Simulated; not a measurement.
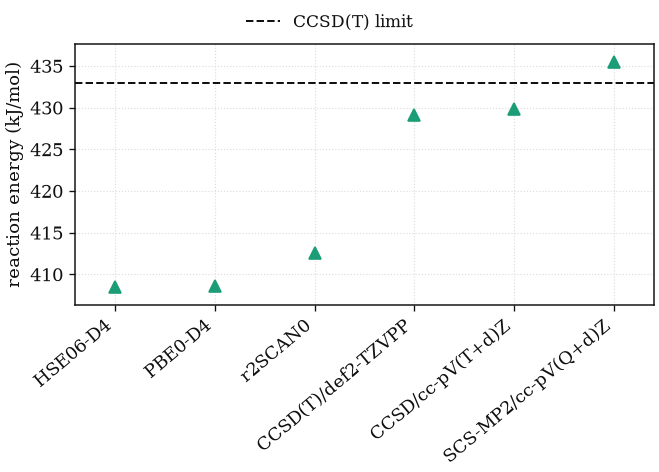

Electronic reaction energy of SiNH₃F₂ (N[SiH](F)F) → H ([H]) [doublet] + SiNH₂F₂ (N[Si](F)F) [doublet] (SMILES in brackets) at several levels (functionals in def2-TZVPP unless a basis is named), isolated molecules at PBE0-D4 triple-zeta geometries, minima by their frequencies, no zero-point or thermal terms. The line is frozen-core CCSD(T) at the basis limit (scheme: direct). No dispersion term is added to r2SCAN0. The distance of CCSD(T)/def2-TZVPP, CCSD/cc-pV(T+d)Z and SCS-MP2/cc-pV(Q+d)Z to the limit includes basis error.

> Which level comes closest to the line (CCSD(T) limit), and which misses most?

Closest SCS-MP2/cc-pV(Q+d)Z (435.4 kJ/mol), against 433.0 kJ/mol; farthest HSE06-D4 (408.4 kJ/mol).

> Give the values.

```tsv
level	kJ/mol	less CCSD(T) limit
HSE06-D4	408.4	−24.6
PBE0-D4	408.5	−24.5
r2SCAN0	412.5	−20.5
CCSD(T)/def2-TZVPP	429.2	−3.8
CCSD/cc-pV(T+d)Z	429.9	−3.1
SCS-MP2/cc-pV(Q+d)Z	435.4	2.4
CCSD(T) limit	433.0	0.0
```
